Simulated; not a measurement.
Consider CH26Sn15.

The calculation's input:

```
crystal:
  periodic: [false, false, false]
  atoms:
    - {symbol: Sn, position_ang: [-4.819179, 1.979264, 0.013772]}
    - {symbol: Sn, position_ang: [1.765168, -4.572114, -0.012063]}
    - {symbol: Sn, position_ang: [-1.494405, -1.302616, 0.000411]}
    - {symbol: Sn, position_ang: [-1.533026, 1.990585, 3.222802]}
    - {symbol: Sn, position_ang: [1.766506, -1.294260, 3.224794]}
    - {symbol: Sn, position_ang: [1.762304, 1.997121, 0.022565]}
    - {symbol: Sn, position_ang: [-1.541890, 5.273762, 0.012567]}
    - {symbol: Sn, position_ang: [5.060178, -1.296321, 0.039742]}
    - {symbol: Sn, position_ang: [-3.292982, 0.210086, -1.553963]}
    - {symbol: Sn, position_ang: [-3.171800, 3.618717, 1.604159]}
    - {symbol: Sn, position_ang: [0.023960, -3.045601, -1.612897]}
    - {symbol: Sn, position_ang: [3.390585, -2.936726, 1.605833]}
    - {symbol: Sn, position_ang: [0.241308, 3.766054, -1.557424]}
    - {symbol: Sn, position_ang: [3.575373, 0.503514, -1.533819]}
    - {symbol: Sn, position_ang: [0.119689, 0.350048, 1.621859]}
    - {symbol: C, position_ang: [-1.296785, -4.307941, -2.814239]}
    - {symbol: H, position_ang: [-5.856444, 2.951487, -0.986596]}
    - {symbol: H, position_ang: [-5.847829, 1.042455, 1.053894]}
    - {symbol: H, position_ang: [2.759387, -5.616558, -0.985328]}
    - {symbol: H, position_ang: [0.821391, -5.605107, 1.019316]}
    - {symbol: H, position_ang: [-2.459225, -2.265631, 1.089306]}
    - {symbol: H, position_ang: [-2.514898, 0.994178, 4.255868]}
    - {symbol: H, position_ang: [-0.547106, 2.977735, 4.260940]}
    - {symbol: H, position_ang: [0.773809, -2.269738, 4.267535]}
    - {symbol: H, position_ang: [2.756620, -0.301287, 4.253319]}
    - {symbol: H, position_ang: [2.703514, 2.970303, 1.121781]}
    - {symbol: H, position_ang: [-2.520523, 6.302824, -0.989853]}
    - {symbol: H, position_ang: [-0.613528, 6.310703, 1.051946]}
    - {symbol: H, position_ang: [6.097178, -2.265277, -0.964163]}
    - {symbol: H, position_ang: [6.091097, -0.375026, 1.091572]}
    - {symbol: H, position_ang: [-4.343995, -0.859128, -2.437979]}
    - {symbol: H, position_ang: [-2.396692, 1.114134, -2.734028]}
    - {symbol: H, position_ang: [-4.179663, 4.622734, 2.613894]}
    - {symbol: H, position_ang: [-1.975758, -3.663304, -3.405541]}
    - {symbol: H, position_ang: [-0.688323, -4.930854, -3.498757]}
    - {symbol: H, position_ang: [-1.893633, -4.962309, -2.151033]}
    - {symbol: H, position_ang: [0.973898, -2.071754, -2.697765]}
    - {symbol: H, position_ang: [4.391004, -3.944726, 2.619145]}
    - {symbol: H, position_ang: [-0.649773, 2.850616, -2.731488]}
    - {symbol: H, position_ang: [1.301740, 4.824600, -2.439497]}
    - {symbol: H, position_ang: [2.690032, -0.371163, -2.742490]}
    - {symbol: H, position_ang: [4.647117, 1.587223, -2.371101]}
basis:
  gaussian: {orbitals: def2-SVP, fitting: {mean_field: def2-universal-jkfit}, initial_orbitals: start.molden}
hamiltonian: {xc: pbe0, dispersion: d4}
scf: {omitted_lower_state_checks: [starts]}
output: {orbitals: {seedname: orbitals}}
```

Run with:

```sh
dft run in.yaml --threads 2 --pin off --events-out ev --progress --plain --max-ram 20480MiB --backend cuda --devices 0, --max-vram 18GiB
```

Geometry: PBE-D4/def2-SVP; core potentials replace the inner electrons of Sn.

These are results of RKS PBE0-D4/def2-SVP, not measurements.

Question: What will maps of the electron density and electron localisation function show?

Answer: C–Sn (2.19 Å): ρ at the midpoint is about 0.63 e/Å³; the ELF peaks at about 0.90 in the valence shell of C, 0.8 Å from its nucleus, and drops to about 0.15 between the two atoms.
Sn–Sn (2.82 Å): the density is about 0.38 e/Å³ at the midpoint; the ELF peaks at about 0.70 between the atoms.
C–H (1.11 Å): ρ is about 1.8 e/Å³ halfway; the ELF climbs to about 1 towards the hydrogen, as it does in any bond to H (a covalent bond by its length).
Sn–H (1.74 Å): ρ is about 1 e/Å³ halfway; the ELF climbs to about 1 towards the hydrogen.

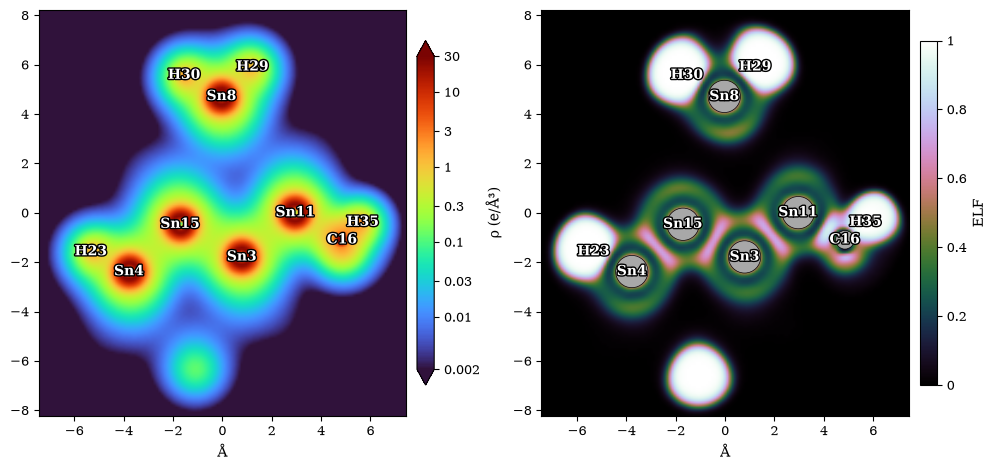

Computed electron density and electron localisation function on the plane of atoms Sn11, Sn3 and Sn15, in this order. Grey discs cover the atomic cores in the ELF map. 

Timing: the PBE0-D4/def2-SVP single point behind this (42 atoms in its input) needed 5.5 s of wall time on one NVIDIA H100 GPU, with 2 threads of AMD EPYC 7R13. The host and GPU were shared with other jobs. The program was a development build.
